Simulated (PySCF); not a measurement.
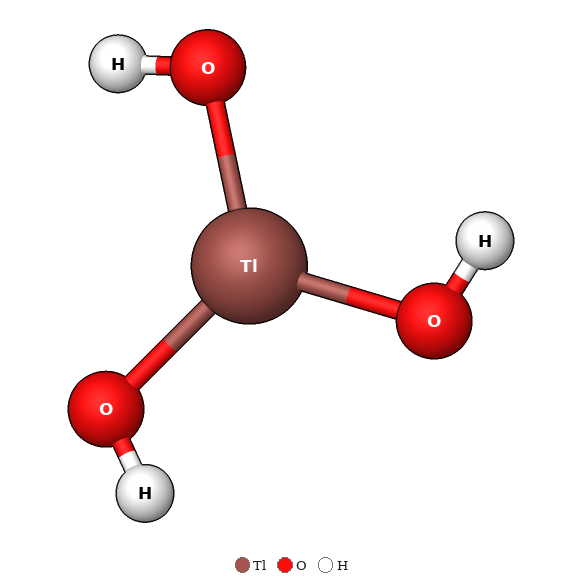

A ball-and-stick model of a molecule. Every bond is drawn as one stick, whatever its order.

Computed geometry: B3LYP/def2-SVP with core potentials optimisation.

What does the picture show?

The molecule is H3O3Tl. The point group is C3h. All atoms lie on one plane. Coordination: 1 Tl trigonal planar; 3 O bent.

The parts below concern this one geometry. Atoms keep their numbers from picture to picture.

## Geometry

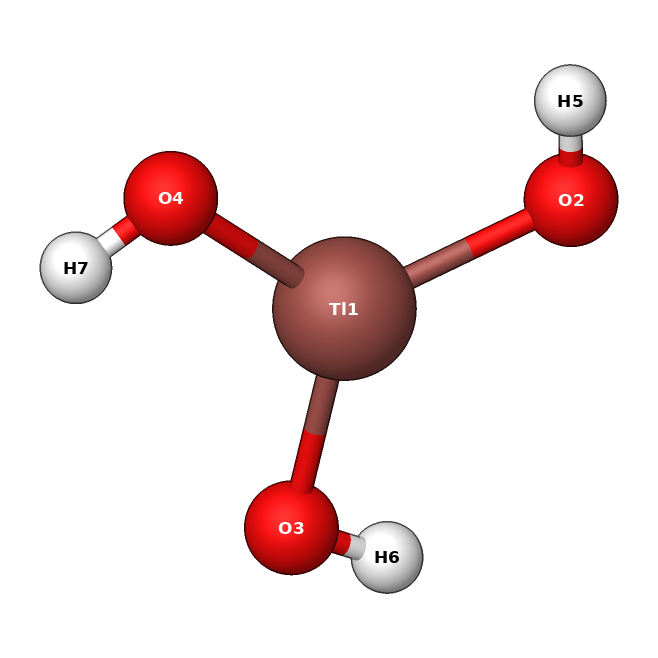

Give these bond angles: O2–Tl1–O3, Tl1–O2–H5.

| angle | degrees |
| --- | --- |
| O2–Tl1–O3 | 120.0 |
| Tl1–O2–H5 | 106.7 |

## Thermal motion

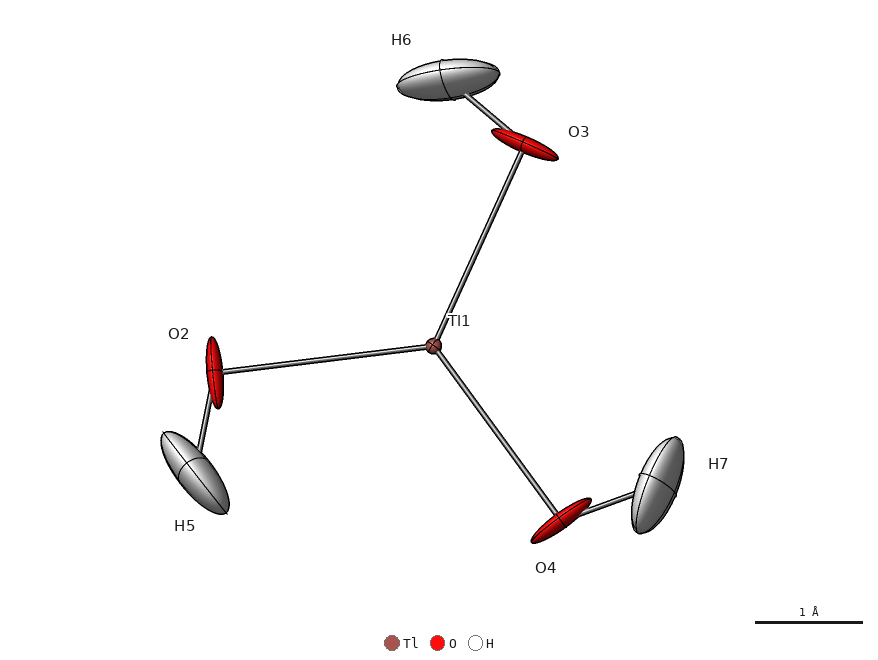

Displacement ellipsoids at the 50 % level, from the internal vibrations of the free molecule (harmonic, no overall translation or rotation; no half-axis is drawn under 0.075 Å). Vibrations computed with RKS-based B3LYP, Tl def2-SVP with ECP60, O def2-SVP, H def2-SVP; scalar-relativistic core potentials; density fitting (PySCF 2.14.0). Temperature: 298 K.

Give the displacement parameters, one line for each set of equivalent atoms.

| atom | U_eq (Å²) | rms amplitudes (Å) |
| --- | --- | --- |
| Tl1 | 0.00065 | 0.023, 0.026, 0.026 |
| O2, O3, O4 | 0.0206 | 0.049, 0.098, 0.223 |
| H5, H6, H7 | 0.0749 | 0.111, 0.314, 0.337 |

## Vibrations

Harmonic vibrations computed with RKS-based B3LYP, Tl def2-SVP with ECP60, O def2-SVP, H def2-SVP; scalar-relativistic core potentials; density fitting (PySCF 2.14.0) at a stationary point of the same level.

**List the wavenumbers.**

15 modes: 69, 69, 112, 251, 263, 263, 517, 540, 540, 894, 911, 911, 3782, 3782, 3784 cm⁻¹.

## Charges

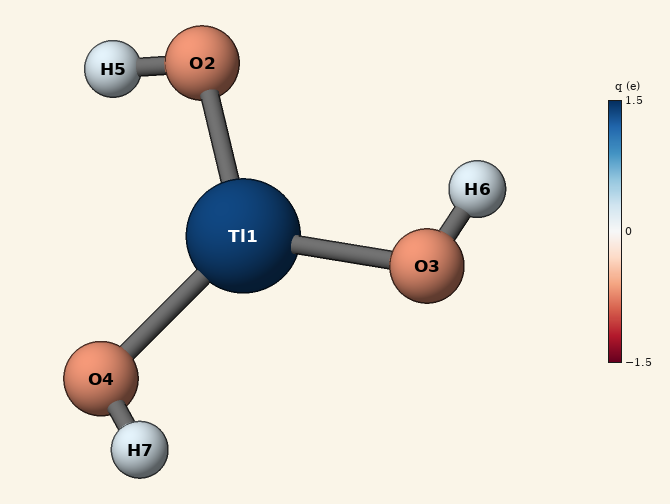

Atoms are coloured by their atomic polar tensor charges. Method: RKS-based B3LYP, Tl def2-SVP with ECP60, O def2-SVP, H def2-SVP; scalar-relativistic core potentials; density fitting (PySCF 2.14.0).

List the atomic polar tensor charges.

```csv
atom,value (e)
Tl1,1.38
O2,−0.68
O3,−0.68
O4,−0.68
H5,0.22
H6,0.22
H7,0.22
```

Run time: the PySCF run behind this (7 atoms in its input) took 38 s of wall time on 4 threads (processor not recorded).
